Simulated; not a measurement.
**Run report: EuClF, band-structure calculation (part 1 of 2)**

EuClF (slab, 3 atoms in the cell), computed with DFT r2SCAN, scalar-relativistic, plane waves, PAW, spin-polarised.

Figures and captions count atoms from 1; the log counts them from 0 in places.

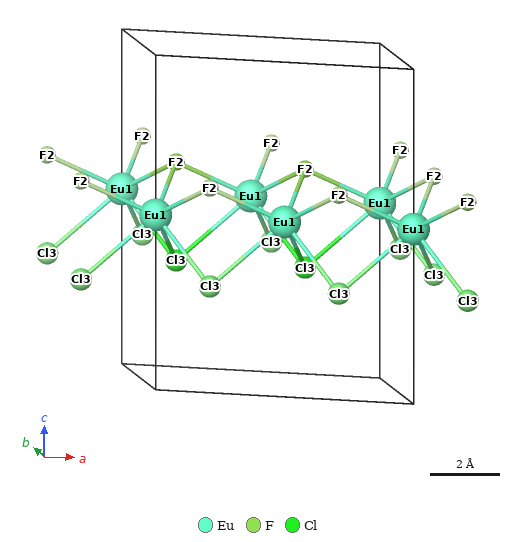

Fig. 1: The structure as given in the input (ball-and-stick view of the 2 × 1 repeat of the cell, with the vacuum cut short, seen slightly off an axis; neighbours outside the cell are drawn fainter; atoms are numbered from 1 in the order of the input).

## Input
```yaml
crystal:
  lattice:
    - [3.8820510919, 0.0, 0.0]
    - [-1.9410255459, 3.3619548644, 0.0]
    - [0.0, 0.0, 32.0]
  atoms:
    - { symbol: Eu, position: [0.0, 0.0, 0.5069619039], spin: 7.42 }
    - { symbol: F, position: [0.3333333333, 0.6666666667, 0.5421143287] }
    - { symbol: Cl, position: [0.3333333333, 0.6666666667, 0.4509237673] }
  periodic: [true, true, false]
basis:
  ecutwfc: 500
kpoints:
  mp_grid: { grid: [9, 9, 1] }
  band_path:
    path:
      - [0, 0, 0]
      - [0.5, 0, 0]
      - [0.3333333333333, 0.3333333333333, 0]
      - [0, 0, 0]
    npoints: 8
hamiltonian:
  xc: r2scan
scf:
  occupations: { method: gaussian, width: 0.02 }
output:
  forces: true
  stress: true
  eigenvalues: true
  hubbard: { sites: [{ species: Eu, l: f }] }
  populations: true
  write_density: true
  write_potential: true
  elf: true
  volumetric_format: npy
magnetization:
  spin_polarized: true
```

Launch command:
```bash
dft run input.yaml --threads 4 --pin off --max-ram 10240MiB --backend cpu --events-out ev --progress --plain --runs-dir out
```

## The program's output
```
Warning: where an SCF of this run starts from atoms to list the orders of its open shells, Eu (site 0, from 0) starts with 6.32 μB on its 4f shell and 0.68 μB on its 5d shell, in the place of the 7.42 μB that the deck gives it: its open shells can hold no more by Hund's first rule. To start from spheres of the given moment, type scf.initial_density.shell_occupations: []
Eu: projections on atomic orbitals take those of the free atom [Kr 4d10] 4f7 5s2 5p6 5d0 6s2, of charge +0.00 (hamiltonian.pseudopotentials.projection_atoms); the dataset's partial waves leave at most 1.0e-3 of an orbital's norm unspanned inside its sphere
Engine: dft, aarch64-unknown-linux-gnu
Pseudopotentials: kind: paw
Pseudopotential: Eu, paw, valence charge 17, recommended cutoff 500 eV (meta_gga), Eu.paw
Pseudopotential: F, paw, valence charge 7, recommended cutoff 500 eV (meta_gga), F.paw
Pseudopotential: Cl, paw, valence charge 7, recommended cutoff 500 eV (meta_gga), Cl.paw
Functional definition: r2SCAN
  parameter k0 = 0.174
  parameter k1 = 0.065
  parameter a1 = 4.9479
  exchange = r2scan_x(k0 = k0, k1 = k1, a1 = a1)
  correlation = r2scan_c
Crystal: 3 atoms, lattice volume = 417.641 Å³
Basis set: ecut = 500 eV, 10563 PW (Γ), exchange–correlation on 120×120×960 points (64 copies of the dense FFT grid, shifted against one another)
Bands: 24, of which v1, the nominal top of the filled ones, is band 16 counted from 1 (15 counted from 0)
Symmetry: 6 space group operations
Space group: P3m1 (ITA 156), of the structure as read, at distance tolerance 7.5e-5 Å
Magnetic group: BNS 156.49 (UNI 1279), of the structure as read, at distance tolerance 7.5e-5 Å
k-points: 12 of 81 (time reversal used)
Non-local potential: Eu, projectors of the file, l = 0: 3, l = 1: 2, l = 2: 2, l = 3: 3
Non-local potential: F, projectors of the file, l = 0: 2, l = 1: 2, l = 2: 1
Non-local potential: Cl, projectors of the file, l = 0: 2, l = 1: 2, l = 2: 2
PAW form: soft (Blöchl's): semilocal exchange-correlation on the pseudo side does not see the compensation charge
PAW frozen core: Eu, regenerated for the run's functional (the file was generated under x = pbe(κ = 0.804, μ = 0.2195149727645171), c = pbe(β = 0.06672455060314922))
PAW frozen core: F, regenerated for the run's functional (the file was generated under x = pbe(κ = 0.804, μ = 0.2195149727645171), c = pbe(β = 0.06672455060314922))
PAW frozen core: Cl, regenerated for the run's functional (the file was generated under x = pbe(κ = 0.804, μ = 0.2195149727645171), c = pbe(β = 0.06672455060314922))
PAW one-centre angular grid: Eu, 2702 points (default); XC on 160 Gauss nodes
PAW one-centre angular grid: F, 302 points (default); XC on 160 Gauss nodes
PAW one-centre angular grid: Cl, 302 points (default); XC on 160 Gauss nodes
Initial density: superposition of atomic densities (neutral atoms: chi_scale 0, normalization atom)
Starting moments: Σ|m| = 7.42 μB on 1 of 3 sites
Initial wavefunctions: pseudopotential atomic-orbital guess
Functional: x = r2scan, c = r2scan; τ floored in thin density (d = 2e-4 eV/Å³)
SCF iter   1: F=—  HF=-10679.173418 eV  |F-HF|=—  |Δ(HF+E_count)|=         —  Δρ=2.21e-2 (↑2.21e-2 ↓1.59e-2)  dr2=3.92e0  dr2_τ=5.15e-2  dr2_m=5.68e-1  M=7.000 μB ∫|m|=7.087 μB  β_m=1.00  ethr=3.10e-3  ⟨swp⟩=11.8  Hψ=3879  notcnv=0
Mixer restart at iter 1: flushing history
preconditioner: auto → Resta (q_TF=auto, 1.769 Å⁻¹)  ε∞=1.7  [insulator: Δε(μ)=0.170 eV  Ē_g=10.308 eV  σ=0.020 eV  W_gap=1.00  n_scr=18 (ndim 8)  ℏωp=8.3 eV  f_vac=0.791  D(μ)=0.00/eV (n_scr^D=0)  ε∞_Penn≈1.7  vacuum switching on, ρ_ref=7.7e-3 e/Å³]
spin=Collinear: Resta preconditioning applied to the charge; magnetization (m = ρ↑ − ρ↓) channel mixes plain (no charge-response kernel on spin).
SCF iter   2: F=—  HF=-10678.781077 eV  |F-HF|=—  |Δ(HF+E_count)|=   3.92e-1  Δρ=5.46e-3 (↑5.46e-3 ↓5.46e-3)  dr2=6.59e-1  dr2_τ=1.67e-2  dr2_m=3.17e-3  M=7.000 μB ∫|m|=7.088 μB  β_m=1.00  ethr=3.10e-3  ⟨swp⟩=3.9  Hψ=1546  notcnv=0  defer=40  κ⁻¹=1.0e0(r=1)
SCF iter   3: F=—  HF=-10679.139640 eV  |F-HF|=—  |Δ(HF+E_count)|=   3.59e-1  Δρ=3.93e-3 (↑3.93e-3 ↓3.61e-3)  dr2=1.92e-1  dr2_τ=3.10e-3  dr2_m=8.16e-4  M=7.000 μB ∫|m|=7.100 μB  β_m=1.00  ethr=2.13e-3  ⟨swp⟩=3.6  Hψ=1480  notcnv=0  defer=39  κ⁻¹=5.0e-2(r=2)
SCF iter   4: F=—  HF=-10679.407558 eV  |F-HF|=—  |Δ(HF+E_count)|=   2.68e-1  Δρ=2.78e-3 (↑2.78e-3 ↓2.18e-3)  dr2=7.01e-2  dr2_τ=1.51e-3  dr2_m=1.45e-3  M=7.000 μB ∫|m|=7.109 μB  β_m=1.00  ethr=6.19e-4  ⟨swp⟩=4.7  Hψ=1495  notcnv=0  defer=34  κ⁻¹=7.5e-3(r=3)
SCF iter   5: F=—  HF=-10679.617796 eV  |F-HF|=—  |Δ(HF+E_count)|=   2.10e-1  Δρ=1.71e-3 (↑1.71e-3 ↓1.07e-3)  dr2=2.86e-2  dr2_τ=4.37e-4  dr2_m=6.31e-4  M=7.000 μB ∫|m|=7.113 μB  β_m=1.00  ethr=2.26e-4  ⟨swp⟩=5.0  Hψ=1802  notcnv=0  defer=35  κ⁻¹=1.5e-3(r=4)
SCF iter   6: F=—  HF=-10679.737012 eV  |F-HF|=—  |Δ(HF+E_count)|=   1.19e-1  Δρ=1.28e-3 (↑1.28e-3 ↓8.06e-4)  dr2=1.47e-2  dr2_τ=2.30e-4  dr2_m=2.62e-4  M=7.000 μB ∫|m|=7.117 μB  β_m=1.00  ethr=9.22e-5  ⟨swp⟩=5.4  Hψ=1665  notcnv=0  defer=39  κ⁻¹=3.5e-4(r=5)
SCF iter   7: F=—  HF=-10679.828909 eV  |F-HF|=—  |Δ(HF+E_count)|=   9.19e-2  Δρ=7.04e-4 (↑7.04e-4 ↓5.16e-4)  dr2=4.42e-3  dr2_τ=5.69e-5  dr2_m=7.92e-5  M=7.000 μB ∫|m|=7.121 μB  β_m=1.00  ethr=4.73e-5  ⟨swp⟩=7.2  Hψ=2080  notcnv=0  defer=36  κ⁻¹=1.2e-4(r=6)
SCF iter   8: F=—  HF=-10679.850142 eV  |F-HF|=—  |Δ(HF+E_count)|=   2.12e-2  Δρ=3.16e-4 (↑3.16e-4 ↓3.04e-4)  dr2=1.06e-3  dr2_τ=2.08e-5  dr2_m=1.13e-5  M=7.000 μB ∫|m|=7.123 μB  β_m=1.00  ethr=1.43e-5  ⟨swp⟩=6.4  Hψ=1723  notcnv=0  defer=38  κ⁻¹=1.0e-4(r=7)
SCF iter   9: F=—  HF=-10679.853181 eV  |F-HF|=—  |Δ(HF+E_count)|=   3.04e-3  Δρ=2.23e-4 (↑2.23e-4 ↓1.30e-4)  dr2=2.97e-4  dr2_τ=3.59e-6  dr2_m=3.51e-5  M=7.000 μB ∫|m|=7.124 μB  β_m=1.00  ethr=3.43e-6  ⟨swp⟩=4.0  Hψ=1444  notcnv=0  defer=38  κ⁻¹=4.4e-5(r=8)
SCF iter  10: F=—  HF=-10679.854098 eV  |F-HF|=—  |Δ(HF+E_count)|=   9.17e-4  Δρ=1.72e-4 (↑1.72e-4 ↓7.46e-5)  dr2=1.48e-4  dr2_τ=1.66e-6  dr2_m=2.08e-5  M=7.000 μB ∫|m|=7.125 μB  β_m=1.00  ethr=9.58e-7  ⟨swp⟩=5.2  Hψ=1655  notcnv=0  defer=40  κ⁻¹=3.1e-4(r=8)
SCF iter  11: F=—  HF=-10679.854454 eV  |F-HF|=—  |Δ(HF+E_count)|=   3.56e-4  Δρ=4.95e-5 (↑4.95e-5 ↓3.94e-5)  dr2=1.75e-5  dr2_τ=4.03e-7  dr2_m=1.36e-6  M=7.000 μB ∫|m|=7.125 μB  β_m=1.00  ethr=4.77e-7  ⟨swp⟩=3.5  Hψ=1367  notcnv=0  defer=41  κ⁻¹=1.7e-4(r=8)
SCF iter  12: F=—  HF=-10679.854465 eV  |F-HF|=—  |Δ(HF+E_count)|=   1.12e-5  Δρ=3.41e-5 (↑3.41e-5 ↓1.56e-5)  dr2=3.86e-6  dr2_τ=6.62e-8  dr2_m=8.77e-7  M=7.000 μB ∫|m|=7.125 μB  β_m=1.00  ethr=5.63e-8  ⟨swp⟩=3.4  Hψ=1396  notcnv=0  defer=40  κ⁻¹=1.1e-4(r=8)
SCF iter  13: F=—  HF=-10679.854482 eV  |F-HF|=—  |Δ(HF+E_count)|=   1.66e-5  Δρ=7.53e-6 (↑7.53e-6 ↓7.15e-6)  dr2=3.18e-7  dr2_τ=9.19e-9  dr2_m=5.38e-9  M=7.000 μB ∫|m|=7.125 μB  β_m=1.00  ethr=1.25e-8  ⟨swp⟩=2.5  Hψ=1174  notcnv=0  defer=40  κ⁻¹=2.5e-5(r=8)
SCF iter  14: F=—  HF=-10679.854482 eV  |F-HF|=—  |Δ(HF+E_count)|=   2.35e-7  Δρ=3.61e-6 (↑3.61e-6 ↓3.49e-6)  dr2=6.66e-8  dr2_τ=2.33e-9  dr2_m=2.41e-10  M=7.000 μB ∫|m|=7.125 μB  β_m=1.00  ethr=1.03e-9  ⟨swp⟩=3.0  Hψ=1177  notcnv=0  defer=40  κ⁻¹=5.6e-6(r=8)
SCF iter  15: F=-10679.854482 eV  HF=-10679.854482 eV  |F-HF|=1.26e-8  |Δ(HF+E_count)|=   2.20e-7  Δρ=9.43e-7 (↑9.27e-7 ↓9.43e-7)  dr2=5.53e-9  dr2_τ=1.84e-10  dr2_m=8.12e-11  M=7.000 μB ∫|m|=7.125 μB  ethr=2.15e-10  ⟨swp⟩=27.8  Hψ=8326  notcnv=0
SCF 1 converged in 15 iterations: F = -10679.854482 eV  dr2 = 5.53e-9
  greatest PAW one-centre occupation: 0.997 electrons in one spin orbital (limit 2), on the Eu atom at site 0 (counted from 0), in its partial waves of l = 0
```

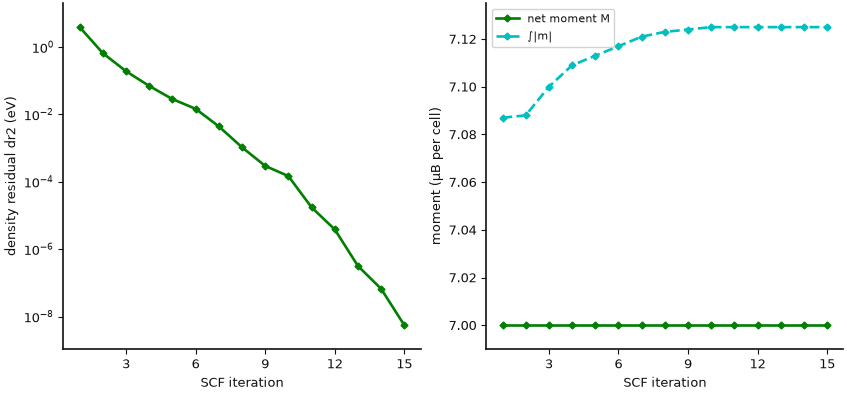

Fig. 2: Convergence of the self-consistent field: density residual dr2 and magnetic moment against the SCF iteration. The residual falls at every step. The net moment stays at 7.0 μB per cell.

```
WARN: The output density's exchange-correlation potential varies sharply where the density is thin. Do not read a vacuum level from v_tot or v_xc, or from such a field of the output density. On a cell that repeats whose density bears no net charge and no dipole along the vacuum's axis use v_es (v_loc + v_h of the components); under efield.dipole_correction with no amplitude use v_es + v_field, which holds any external_charges[].barrier, or the levels of the report's work_function block, which leave it out; under a non-zero efield.amplitude the vacuum is tilted and has no level; on a cell that repeats and bears such a dipole with no correction it is tilted too, and efield.dipole_correction with no amplitude gives each side of its ramp a level where efield: is served; in a cell that repeats whose density bears a net charge (total_charge, or a fill off its count) it is curved and has none; of a slab under crystal.periodic whose density bears no net charge use v_es, which has a level on each side, short of where the two are joined; of another it falls or rises all the way out and has none; of a slab beside external_charges read slab_vacuum_level instead, which it has where they leave it neutral. The grid or the basis barely resolves most such structure, and the values can differ between equally converged runs; as a rule a tighter scf.convergence.dr2_threshold does not remove it. Where the density itself ripples (under the LDA too) a higher basis.ecutwfc lessens it. The files hold the spikes' plane waves up to the density's cutoff. Files: v_tot_of_output_density and the like, and their columns of v_z.tsv (output.write_potential); v_xc_of_output_density and the like, and their columns of v_comp_z.tsv (output.write_potential_components). Measured: with its Gaussian average of σ = 0.25 Å subtracted twice, the exchange-correlation potential is over 0.1 eV at 9985 of the grid points where the equally averaged density (valence and model cores) is under 1e-3 e/Å³, and 0.575 eV at the most among them, at an averaged density of 2.0e-8 e/Å³. The input density's (outcome.potential() and, of a run that writes arrays, v_tot and v_xc) is over 0.1 eV, so measured, at 104 points of its own thin density, 0.163 eV at the most. See output.write_potential in the manual, Limitations
this state was not tested for a lower state beside it, because the mixer in use, unlike msr1, does not test its closes by its own steps (another_mixer; see scf.mixing.algorithm and scf.lower_state_search)
NSCF: frozen V_eff on 25 k-points
SCF converged after 15 iterations
Magnetization: 7.0000 μB (19.0000 up, 12.0000 down)
Absolute magnetization: 7.1245 μB (∫|ρ↑−ρ↓|, with the PAW one-centre terms)
Spin contamination: 0.0111 ħ² per cell (⟨S²⟩ above its minimum at these occupations)
Per-site moments (μB) at R_I (Å): [(6.735300330956138, 1.0344452107561835), (-0.017454262572002985, 1.0344452107561835), (-0.029752239265631152, 1.1840316193706384)]
Free energy (F): -10679.854482 eV
Harris-Foulkes:  -10679.854482 eV  (|F-HF|=1.26e-8)
Internal energy: -10679.854482 eV  (E = F + TS)
E sigma→0 (E₀):  -10679.854482 eV
Fermi energy:    -3.689063 eV
--- Per-component energies (eV) ---
  E_band       = -484.916372
  E_kinetic    = 718.569775
  E_local      = -47749.160364  (includes V_loc(G=0)·N_el)
  E_nonlocal   = 579.780614
  E_hartree    = 23351.520560
  E_xc         = -354.132406
  E_vxc        = -476.695948  (∫ρ·V_xc dr)
  E_paw        = -7279.998056  (= ΣΔE_a)
  E_vpaw       = -289.736074  (= ΣTr[D̂ρ^β])
  E_aug_tail   = 0.001083  (compensation charges beyond the density's cutoff)
  E_vtau       = 29.284758  (kinetic-family band-sum trace: ∫τ·v_τ [+ j·A + Jᵃ·Aᵃ] dr)
  E_ewald      = 20053.451366
  E_core_change = 0.112945  (= ΣΔE_core)
  E_smearing   = -0.000000  (= −TS)
  E_closure    = -0.000000  (closes the sum)
  Σ components = -10679.854482   (vs F -10679.854482, Δ=0.00e0)
--- Forces (eV/Å), atoms counted from 1 ---
  atom   1  Eu     0.00000000    -0.00000000     0.07605694
  atom   2  F     -0.00000000     0.00000000    -0.20046591
  atom   3  Cl     0.00000000    -0.00000000     0.12435914
  max |Σ_I F_I| component: 4.98e-5 eV/Å
--- 2D stress c σ (N/m, compression-positive) ---
       -0.885817      -0.000000       0.000000
        0.000000      -0.885817       0.000000
        0.000000       0.000000       0.000000
  P = ½ c Tr σ = -0.8858 N/m
--- Band table (eV; the first three rows and the last of 24) ---
```

Cost: the r2SCAN single point behind this (3 atoms in its input) needed 42 s (wall time) on 4 threads of Arm Neoverse V2, with a peak memory of 1.6 GiB. The host was shared with other jobs. The program was a development build.
